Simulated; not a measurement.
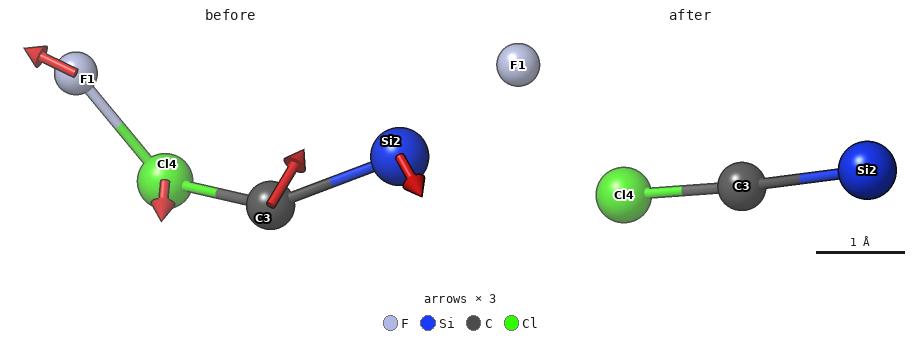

The structure of SiCClF before (left) and after (right) a relaxation, at one scale. The red arrows give the displacements, magnified 3 times.

A ball-and-stick model, seen at a tilt.



Method: RKS PBE-D4/def2-SVP. Set-up: force threshold 0.03 eV/Å; at most 250 steps.

What changed between the two?

Answer. After 7 geometry steps the energy has fallen by 0.770 eV. The largest force component goes from 3.9 to 0.0093 eV/Å. C3 moves most after the best rigid fit: 0.28 Å. By element the largest moves are C 0.28 Å, F 0.23 Å, Si 0.21 Å, Cl 0.18 Å. Among the contacts that change: F1–Cl4 1.620 → 1.912 Å, C3–Cl4 1.625 → 1.592 Å. Bond angles that change, for instance: Si2–C3–Cl4 147.3° → 177.1°.

Time and hardware: the run behind this (4 atoms in its input) needed 6.5 s of wall time on 2 threads of Arm Neoverse V2. The host was shared with other jobs. The program was a development build.
